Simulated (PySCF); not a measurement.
| atom | x (Å) | y (Å) | z (Å) |
| --- | --- | --- | --- |
| At | 0.0000 | 0.0000 | -0.1330 |
| N | 0.0000 | 0.0000 | 1.9940 |

Core potentials replace the inner electrons of At.

Computed with PBE0/cc-pVDZ(-PP), non-relativistic Hamiltonian with scalar-relativistic core potentials where named, at a bond length of 2.127 Å (PySCF 2.14.0).

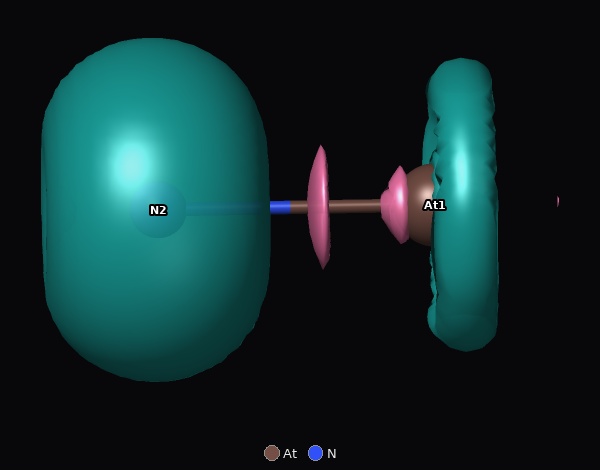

AtN (triplet). Isosurfaces of the spin density at +0.03 (teal) and −0.03 e/Å³ (pink), seen from one side.

**Describe the spin distribution.**

The unpaired spin (2 electrons) lies mostly on N2 (about 1.8) and At1 (about 0.2), in electrons by Hirshfeld's partition.
